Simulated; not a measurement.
**Be⁺ in 1s1 2s2: an all-electron calculation**

Wanted: eigenvalues, radial structure and energy terms of the beryllium ion Be+.

Program: a radial shooting solver on a logarithmic mesh, Libxc functionals. Level of theory: scalar-relativistic Kohn-Sham, LDA (Slater exchange, VWN5 correlation), spin-unpolarised, spherical densities, finite nucleus. These are calculated values, not measurements, unless marked.

### 1 The atom as given

```
element            : beryllium (Z = 4)
charge             : +1
electrons          : 3
configuration      : 1s1 2s2
nuclear rms radius : 2.519 fm
```

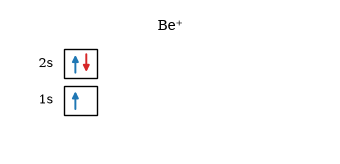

The shells outside the core, filled by Hund's rule for the drawing.

In the logs a row gives level, spin channel, occupation and eigenvalue; Etot, Ekin, Encl (electron-nucleus), Eh (Hartree) and Exc are energies, all in hartree; err is the last residual, it the number of iterations.

### 2 Self-consistent calculation

The run's settings:

```text
Z 4
configuration 1s1 2s2
relativity scalar-relativistic
functional lda,vwn5
spin unpolarised
nucleus finite rms 2.519 fm
c 137.035999084
```

Standard output:

```text
1s      1   1.0000          -5.49288920
2s      1   2.0000          -0.65734147
Etot -9.792376141441494
Ekin 9.702700738847945
Encl -21.466595829074876
Eh 3.444760386659511
Exc -1.473241437874072
err 1.6081459756041051e-09
it 10
```

### 3 Radial structure

Sizes of the orbitals, from the radial functions (bohr):

| level | occupation | energy (eV) | <r> | outermost maximum (interpolated) | 90 % within | nodes |
| --- | --- | --- | --- | --- | --- | --- |
| 1s | 1 | -149.47 | 0.3919 | 0.256 | 0.700 | 0 |
| 2s | 2 | -17.887 | 1.939 | 1.60 | 3.01 | 1 |

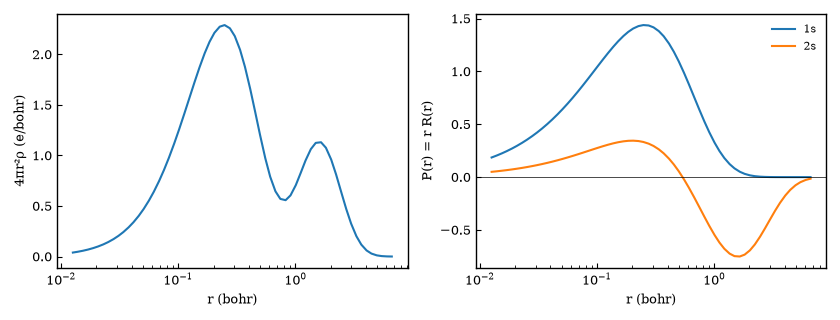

Left: shells in the radial density. Right: radial functions of the outer levels.

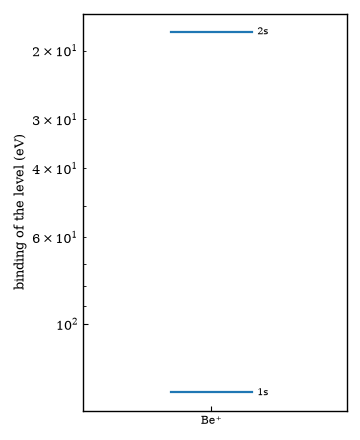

Level scheme on a logarithmic scale; filled levels blue, empty ones red.

Slater integrals of the outer shells (eV):

| integral | shells | value |
| --- | --- | --- |
| F0 | 2s, 2s | 12.699 |
| F0 | 2s, 1s | 17.824 |
| G0 | 2s, 1s | 1.455 |
| F0 | 1s, 1s | 65.382 |

X-ray form factor f at sin θ/λ (1/Å): 0.05: 2.84, 0.15: 1.93, 0.25: 1.16, 0.4: 0.76, 0.6: 0.64, 1: 0.38, 1.5: 0.17.

### 4 Results

| quantity | value |
| --- | --- |
| total energy | -9.79238 hartree |
| exchange-correlation share of it | 15.04 % |
| −T/E | 0.9908 |
| highest occupied level | 2s, -17.887 eV |
| most extended occupied level | 2s, <r> = 1.94 bohr |
| radius at density 0.001 e/bohr³ | 3.50 bohr |
| maxima of the radial density | 2 |

2 principal shells are occupied and 2 maxima appear in the radial density. This is not the tabulated ground configuration, so its levels and sizes aren't those of the ground state, and no measured value stands beside it.

Timing: the run behind this took 0.02 s on one thread (processor not recorded).
